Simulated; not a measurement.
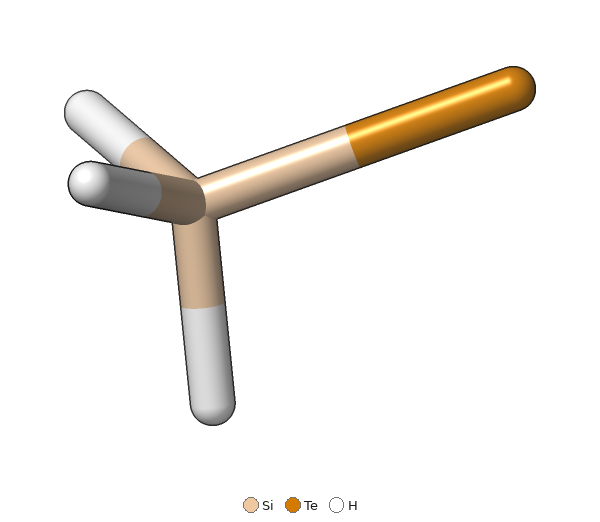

The species is neutral and a spin doublet. Computed geometry: PBE-D4/def2-SVP optimisation. No frequency run is at hand to confirm it as a minimum.

Draw it as a skeletal formula.

SMILES: [SiH3][Te]

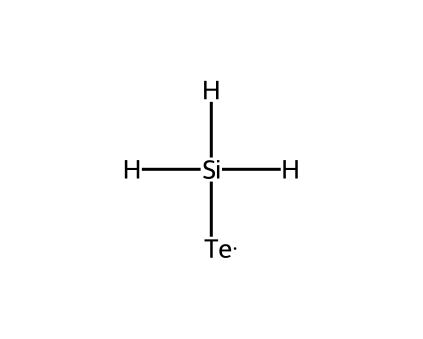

Cost: the calculation behind this (5 atoms in its input) took 19 s of wall time on 2 threads of AMD EPYC 7R13. The host was shared with other jobs. The program was a development build.
